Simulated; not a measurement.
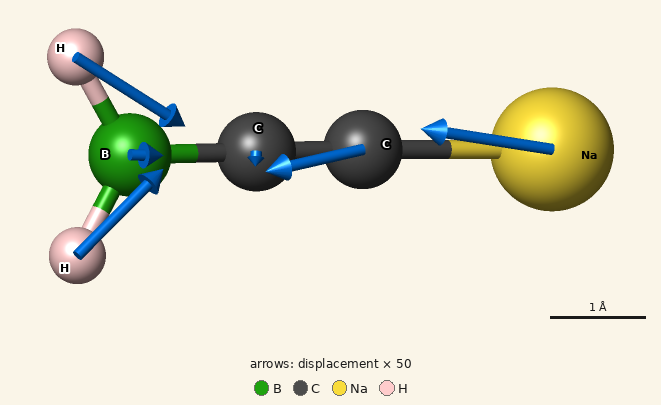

This is a relaxation of C2H2BNa. The starting structure is drawn; blue arrows show the displacements, 50 times their true length. The two geometries are superimposed by the best rigid fit.

The picture is a ball-and-stick view, seen at a tilt.



Method: RKS PBE0-D4/def2-TZVP. Settings: force threshold 0.005 eV/Å; at most 200 steps.

### What happened in the run?

After 4 accepted moves (5 points after the start) the energy has fallen by 0.035 eV. Largest force component: 1.7 eV/Å at the start, 0.0022 eV/Å at the end. The line search rejected the trial step at point 4 of the run, counted from 0. The atom that moves furthest after the best rigid fit is the Na atom (0.031 Å). Largest moves by element: Na 0.031 Å, H 0.030 Å, C 0.024 Å, B 0.008 Å. Some distances before and after: C–C 1.259 → 1.236 Å, B–H 1.223 → 1.200 Å, B–C 1.494 → 1.485 Å, C–Na 2.234 → 2.227 Å.

Run time: the PBE0-D4/def2-TZVP run behind this (6 atoms in its input) took 15 s of wall time on 2 threads of Arm Neoverse V2. Launch command: `dft run in.yaml --threads 2 --pin off --events-out ev --progress --plain --max-ram 4352MiB`. The host was shared with other jobs. The program was a development build.
